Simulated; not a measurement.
# How the atoms of MgI₂ vibrate

A single layer of MgI₂ with a hexagonal cell, 3.3 Å from its lowest to its highest nuclei. The arrows show how the atoms move in one of the vibrations at the zone centre; half a period later all arrows turn round. Modes computed with PBE by linear response (a plane-wave cutoff of 420 eV and 6 × 6 × 1 k-points).

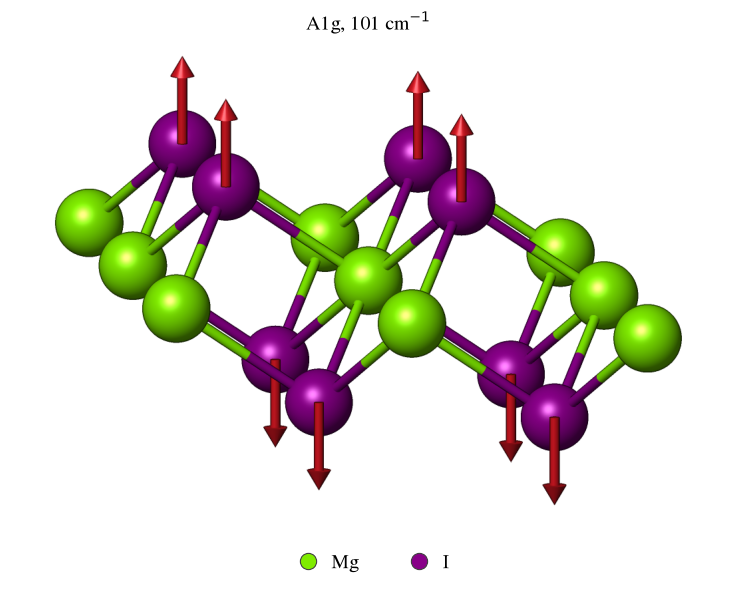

The A1g mode at 101 cm⁻¹: the Mg atom stays at rest and the I atoms move. It is seen in Raman scattering.

Measured cost: 16 min on 4 threads of Arm Neoverse V1, shared host (DFPT phonons and Raman tensors, PBE, MgI2, 3 atoms, k-mesh 6×6×1, cutoff 420 eV).
